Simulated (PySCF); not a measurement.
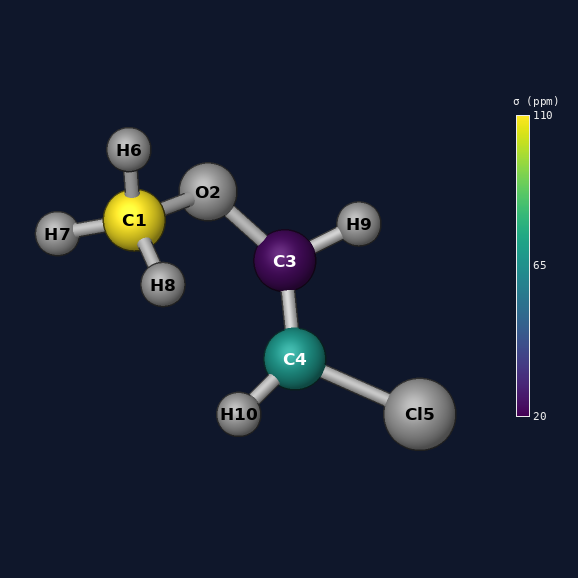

Atoms are coloured by their isotropic NMR shieldings (C only, the others grey). Geometry: a frame of a GFN2-xTB molecular-dynamics simulation, not a minimum. Properties computed with GIAO PBE0/pcSseg-1 NMR shielding, non-relativistic, gas phase (PySCF 2.14.0).

Give the isotropic NMR shieldings of the C atoms atom by atom.

| atom | σ (ppm) |
| --- | --- |
| C1 | 110.0 |
| C3 | 22.7 |
| C4 | 67.6 |

Cost: the PBE0/pcSseg-1 NMR shielding run behind this (10 atoms in its input) took 19 s (wall time) on one thread (processor not recorded).
